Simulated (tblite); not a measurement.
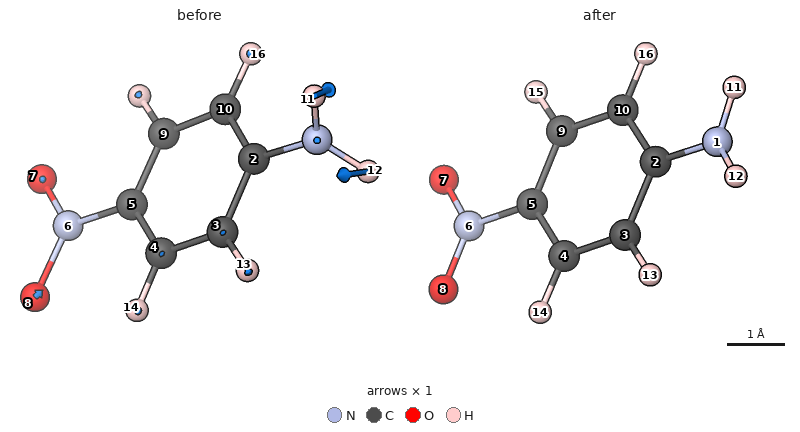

The structure of C6H6N2O2 before (left) and after (right) a relaxation, at one scale. The blue arrows give the displacements, at their true length.

A ball-and-stick model, seen from a free direction.

Computed with tblite, GFN2-xTB geometry optimisation, gas phase. 

### What changed between the two?

H12 moves most after the best rigid fit: 0.96 Å. Largest moves by element: H 0.96 Å, O 0.21 Å, N 0.10 Å, C 0.09 Å. Near-neighbour distances that change, for instance: N6–O8 1.395 → 1.218 Å, N1–C2 1.429 → 1.357 Å, N1–H12 1.070 → 1.004 Å, N6–O7 1.268 → 1.218 Å. Among the angles between lasting bonds that change: O7–N6–O8 119.3° → 124.1°, C5–C9–C10 123.1° → 119.8°, C9–C10–H16 123.3° → 120.2°. Among other motions, torsion angles change about N1–C2 by about 65°. The energy falls by 1.686 eV in 49 geometry steps.
